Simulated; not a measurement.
**Monolayer FeI2 (1T type, a generated structure): relaxation and tunnelling images**

The task: relax monolayer FeI2 (1T type, a generated structure) and compute the vacuum tail of its states by energy, as an STM tip samples it.

Method: DFT PBE+D3(BJ), scalar-relativistic, plane waves, PAW.

## Step 1: The starting structure

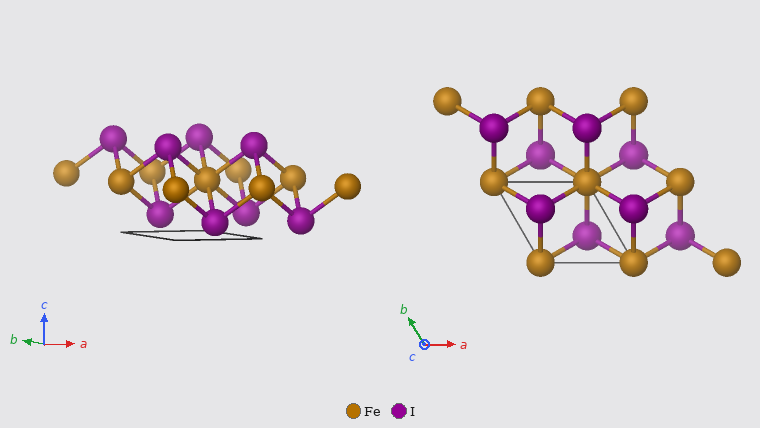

Start, viewed from the side (left, normal up) and from above (right); iron orange, iodine purple; 2×2 surface cells, with atoms on the cell's edges repeated; the outline under the slab is one cell, and the vacuum is left out.

Structure file:

```xyz
3
Lattice="3.7005 0.0000 0.0000 -1.8502 3.2047 0.0000 0.0000 0.0000 23.1386" Properties=species:S:1:pos:R:3 pbc="T T T"
Fe    0.0000    0.0000   11.5693
I     0.0000    2.1365   13.1386
I     1.8502    1.0682   10.0000
```

Free-standing sheet.

## Step 2: Relaxing the sheet and its cell in the plane

input.yaml reads:

```yaml
crystal:
  lattice:
    - [3.70049472, 0.0, 0.0]
    - [-1.85024736, 3.20472243, 0.0]
    - [0.0, 0.0, 23.1386155517]
  atoms:
    - { symbol: Fe, position: [0.0, 0.0, 0.5], spin: 4.0 }
    - { symbol: I, position: [0.33333333, 0.66666667, 0.5678220256] }
    - { symbol: I, position: [0.66666667, 0.33333333, 0.4321779744] }
basis:
  ecutwfc: 420.0
  fft_grid_basis: typed
kpoints:
  mp_grid: { grid: [12, 12, 1] }
hamiltonian:
  xc: pbe
  dispersion: d3bj
scf:
  occupations: { method: gaussian, width: 0.05 }
output:
  forces: true
  eigenvalues: true
  populations: true
  stress: true
efield:
  axis: 3
  dipole_correction: true
  ramp_width: 0.04
magnetization:
  spin_polarized: true
relax:
  adjacent_minimum: "off"
  f_tol: 0.02
  max_steps: 60
  cell: { fix: [c, alpha, beta], stress_tol: 0.05 }
```

The run is started by

```bash
$ dft run input.yaml --threads 1 --pin off --max-ram 2211MiB --backend cpu --events-out ev --progress --plain --runs-dir out
```

Log, cut to the lines that bear on the results:

```text
Warning: RAYON_NUM_THREADS=1 ignored (pool sized by the plan → 1); use --threads N
[...]
Pseudopotentials: kind: paw
Pseudopotential: Fe, paw, valence charge 16, recommended cutoff 420 eV (normal), Fe.paw
Pseudopotential: I, paw, valence charge 17, recommended cutoff 420 eV (normal), I.paw
Functional definition: PBE
[...]
Crystal: 3 atoms, lattice volume = 274.402 Å³
Basis set: ecut = 420 eV, 5369 PW (Γ), exchange–correlation on 50×50×320 points (8 copies of the dense FFT grid, shifted against one another)
Bands: 33, of which v1, the nominal top of the filled ones, is band 25 counted from 1 (24 counted from 0)
Symmetry: 6 space group operations
k-points: 19 of 144 (time reversal used)
[...]
Starting moments: Σ|m| = 4 μB on 1 of 3 sites
[...]
SCF iter   1: F=—  HF=-19506.116189 eV  |F-HF|=—  |Δ(HF+E_count)|=         —  Δρ=8.36e-3 (↑4.87e-3 ↓8.36e-3)  dr2=4.08e-1  dr2_m=5.44e-2  M=4.000 μB ∫|m|=4.015 μB  β_m=1.00  ethr=7.89e-4  p=0.000 e·Å  D=4.28e-14 V/Å  ΔV_dip=-0.00 eV  dr2_dipole=9.53e-11  V_vac-E_F(+/−)=4.85/4.85 eV  [...]
spin=Collinear: LDOS preconditioning applied to the charge; magnetization (m = ρ↑ − ρ↓) channel mixes plain (no charge-response kernel on spin).
[...]
relax step   1: F+E_penalty+E_count = -19506.91388553 eV  Δ(F+E_penalty+E_count) = +0.000e0 eV  max|allowed force component| = 1.164e0 eV/Å  Δτ_max = 0.0000 Å  P = +2.456 GPa  Ω = 274.402 Å³  fix = [c, alpha, beta]  reactions: c +2.131 GPa  (15 SCF iters, dr2 threshold 1.00e-7 eV, accepted)
[...]
WARN: dispersion: an atom stands within reach of a switch of its C6 between two reference coordination numbers of its element: through that C6 alone, e_disp changes by 0.025 eV or more while the distances to its neighbours run over a stretch of 0.05 Å that contains this geometry (sites [...]
Free energy (F): -19507.387351 eV
[...]
E sigma→0 (E₀):  -19507.386263 eV
Entropy (-TS):   -0.002176 eV (-0.725 meV/atom)
Fermi energy:    -1.054463 eV
Dipole field:    D = 0.000000 V/Å  (p = 0.000000 e·Å, saw-weighted, corrected)
Work function:   Φ+ = 4.8695 eV   Φ− = 4.8695 eV
Levels:          The Fermi level and band energies are counted from a zero that moves with the ramp; work functions are not
[...]
--- Forces (eV/Å), atoms counted from 1 ---
  atom   1  Fe     0.00000000    -0.00000000     0.00000000
  atom   2  I     -0.00000000    -0.00000000    -0.01666411
  atom   3  I      0.00000000     0.00000000     0.01666410
[...]
--- Stress (GPa, compression-positive) ---
       -0.017260       0.000000       0.000000
        0.000000      -0.017260       0.000000
        0.000000       0.000000      -0.029429
  P = ⅓ Tr σ = -0.0213 GPa (-0.213 kbar)
--- Band table (eV; the first three rows and the last of 38) ---
[...]
--- Relaxed structure (8 steps of the walk, 6 accepted, 1 SCFs on fresh bases) ---
  F+E_penalty+E_count = -19507.38735103 eV   max|allowed force component| = 1.666e-2 eV/Å   (the final SCF, on the basis selected at the relaxed cell)
  cell:  # Å, volume = 314.1335 Å³
    - [3.95934271419749, 1.9158600377189906e-17, -1.2466312738318014e-127]
    - [-1.979671357098745, 3.4288913727838564, -1.4146021645645082e-127]
    - [-7.794990665012413e-127, -1.4714096941097388e-126, 23.1386155517]
  atoms:
    - { symbol: Fe, position: [-1.9914375526706434e-33, -2.039763880885373e-33, 0.5000000000590545] }
    - { symbol: I, position: [0.3333333333333333, 0.6666666666666666, 0.5705817049134765] }
    - { symbol: I, position: [0.6666666666666666, 0.3333333333333333, 0.429418295027469] }
--- Löwdin populations: 3 sites ---
  site symbol       q [e]    m [muB]
     0     Fe     15.1872     3.4237
     1      I     17.2898     0.2948
     2      I     17.2898     0.2948
  spilling = 0.004665 (of n_electrons = 50.000000)
```

Wall time 8.3 min (1 thread of Arm Neoverse V1, shared host); peak memory 0.69 GiB.

The steps of the relaxation:

```csv
step,E - E(step 1) (eV/cell),largest force component (eV/Å)
1,0.0000,1.1638
2,-0.3537,0.4203
3,-0.1712,1.1478
4,-0.3833,0.6517
5,-0.4584,0.2812
6,-0.4693,0.0509
7,-0.4693,0.1078
8,-0.4696,0.0159
9,-0.4735,0.0167
```

Step 1 is the start. Step 9 repeats the geometry before it on a plane-wave basis chosen anew for that cell, so its energy need not be comparable with the rows above. Steps 3, 7 were tried and not accepted.

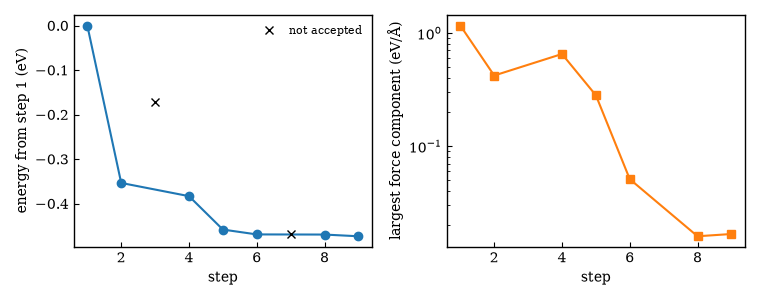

Energy and largest force along the relaxation.

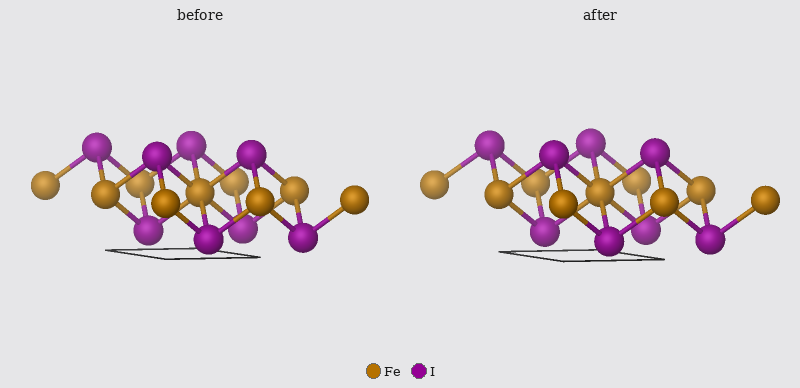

The structure before (left) and after (right) the relaxation, drawn at the same scale.

|  | before | after | change |
| --- | --- | --- | --- |
| a (Å) | 3.700 | 3.959 | +7.0 % |
| b (Å) | 3.700 | 3.959 | +7.0 % |
| γ (°) | 120.00 | 120.00 | -0.0 % |
| thickness between outer atoms (Å) | 3.139 | 3.266 | +4.1 % |

A dipole layer in the vacuum cancels the field that periodic copies would set up if the slab's two faces differ.

From the log: work function 4.87 eV.

## Step 3: The cell for the images

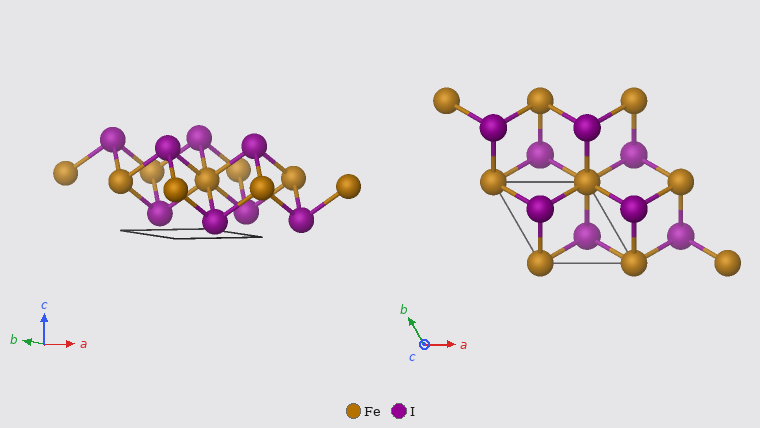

Clean surface before relaxation, seen from the side (left, normal up) and from above (right); iron orange, iodine purple. 2×2 surface cells are drawn, with atoms on the cell's edges repeated; the outline under the slab is one cell, and the vacuum is left out.

## Step 4: Relaxing the atoms

input.yaml reads:

```yaml
crystal:
  lattice:
    - [3.9593427142, 0.0, 0.0]
    - [-1.9796713571, 3.4288913728, 0.0]
    - [0.0, 0.0, 23.2663258713]
  atoms:
    - { symbol: Fe, position: [0.0, 0.0, 0.5000000001], spin: 3.77 }
    - { symbol: I, position: [0.3333333333, 0.6666666667, 0.5701942775], spin: 0.18 }
    - { symbol: I, position: [0.6666666667, 0.3333333333, 0.4298057225], spin: 0.18 }
basis:
  ecutwfc: 420.0
  fft_grid_basis: typed
kpoints:
  mp_grid: { grid: [9, 9, 1] }
hamiltonian:
  xc: pbe
  dispersion: d3bj
scf:
  occupations: { method: gaussian, width: 0.05 }
output:
  forces: true
  eigenvalues: true
  populations: true
efield:
  axis: 3
  dipole_correction: true
  ramp_width: 0.04
magnetization:
  spin_polarized: true
relax:
  adjacent_minimum: "off"
  f_tol: 0.04
  max_steps: 40
```

The run is started by

```bash
$ dft run input.yaml --threads 1 --pin off --max-ram 2211MiB --backend cpu --events-out ev --progress --plain --runs-dir out
```

Log, cut to the lines that bear on the results:

```text
Warning: RAYON_NUM_THREADS=1 ignored (pool sized by the plan → 1); use --threads N
[...]
[... 4 set-up lines as earlier in the session ...]
[...]
Crystal: 3 atoms, lattice volume = 315.867 Å³
Basis set: ecut = 420 eV, 6257 PW (Γ), exchange–correlation on 54×54×320 points (8 copies of the dense FFT grid, shifted against one another)
Bands: 33, of which v1, the nominal top of the filled ones, is band 25 counted from 1 (24 counted from 0)
[... 1 set-up line as earlier in the session ...]
k-points: 12 of 81 (time reversal used)
[...]
Starting moments: Σ|m| = 4.13 μB on 3 of 3 sites
[...]
SCF iter   1: F=—  HF=-19506.699655 eV  |F-HF|=—  |Δ(HF+E_count)|=         —  Δρ=6.84e-3 (↑6.84e-3 ↓6.31e-3)  dr2=3.74e-1  dr2_m=4.38e-2  M=4.000 μB ∫|m|=4.012 μB  β_m=1.00  ethr=7.31e-4  p=-0.000 e·Å  D=-5.19e-14 V/Å  ΔV_dip=0.00 eV  dr2_dipole=4.65e-10  V_vac-E_F(+/−)=4.89/4.89 eV  [...]
WARN: dispersion: an atom stands within reach of a switch of its C6 between two reference coordination numbers of its element: through that C6 alone, e_disp changes by 0.025 eV or more while the distances to its neighbours run over a stretch of 0.05 Å that contains this geometry (sites [...]
Entropy (-TS):   -0.003794 eV (-1.265 meV/atom)
Fermi energy:    -1.068586 eV
Dipole field:    D = -0.000001 V/Å  (p = -0.000001 e·Å, saw-weighted, corrected)
Work function:   Φ+ = 4.8626 eV   Φ− = 4.8626 eV
Levels:          The Fermi level and band energies are counted from a zero that moves with the ramp; work functions are not
[...]
--- Forces (eV/Å), atoms counted from 1 ---
  atom   1  Fe    -0.00000000     0.00000000    -0.00000068
  atom   2  I      0.00000000     0.00000000    -0.01817253
  atom   3  I     -0.00000000     0.00000000     0.01817270
[...]
--- Band table (eV; the first three rows and the last of 24) ---
[...]
--- Relaxed structure (2 steps of the walk, 2 accepted, 0 SCFs on fresh bases) ---
  F+E_penalty+E_count = -19507.38666135 eV   max|allowed force component| = 1.817e-2 eV/Å
  atoms:
    - { symbol: Fe, position: [0.0, 0.0, 0.5000000001] }
    - { symbol: I, position: [0.3333333333333333, 0.6666666666666666, 0.5701942775] }
    - { symbol: I, position: [0.6666666666666666, 0.3333333333333333, 0.4298057225] }
--- Löwdin populations: 3 sites ---
  site symbol       q [e]    m [muB]
     0     Fe     15.1864     3.4246
     1      I     17.2903     0.2942
     2      I     17.2903     0.2942
  spilling = 0.004659 (of n_electrons = 50.000000)
```

Wall time 61 s (1 thread of Arm Neoverse V1, shared host); peak memory 0.6 GiB.

Step by step:

| step | E - E(step 1) (eV/cell) | largest force component (eV/Å) |
| --- | --- | --- |
| 1 | 0.0000 | 0.0184 |
| 2 | 0.0000 | 0.0182 |

Step 1 is the start.

Read from this run: work function 4.86 eV.

(Continued in part 2 of 2.)
